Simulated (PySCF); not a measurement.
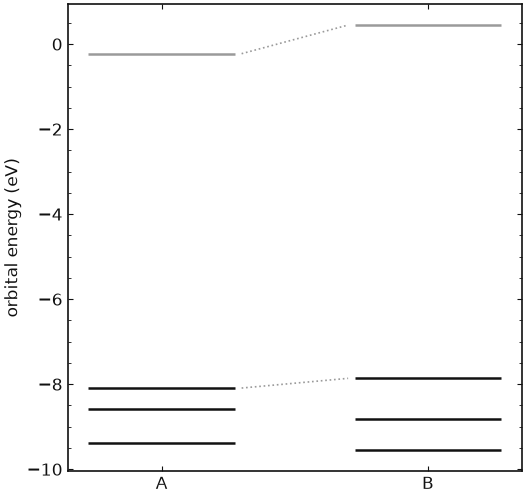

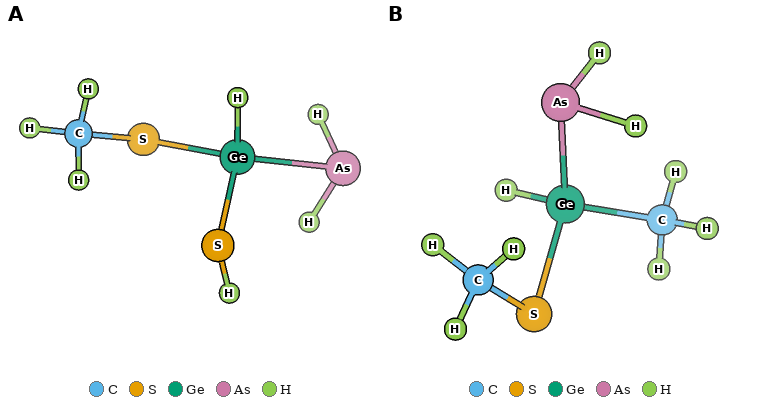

Related molecules: A is CH₇AsGeS₂, SMILES C[S][Ge@@H]([SH])[AsH2], singlet; B is C₂H₉AsGeS, SMILES C[S][Ge@H]([CH3])[AsH2], singlet. Frontier orbital energies, CAM-B3LYP/def2-SVPD, PySCF, at a GFN2-xTB geometry (no frequency check); drawn are at most three filled levels and, in grey, the LUMO with any level within 0.03 eV of it; dotted lines join the HOMOs and the LUMOs.

Question: What does the change do to the frontier levels?

Answer: From A to B the HOMO rises by 0.23 eV and the LUMO rises by 0.67 eV, so the separation goes from 7.86 to 8.31 eV.

Limits of at least one run: empty levels above zero depend strongly on the basis; one conformer of a flexible molecule; the tight-binding geometry is rougher than a DFT one and adds to the error.

Of two timed runs behind this (TDDFT CAM-B3LYP/def2-SVPD; inputs of 12 to 14 atoms), the shorter needed 90 s of wall time and the longer 97 s, on one thread of Arm Neoverse V1. The hosts were shared, so the times are rough.
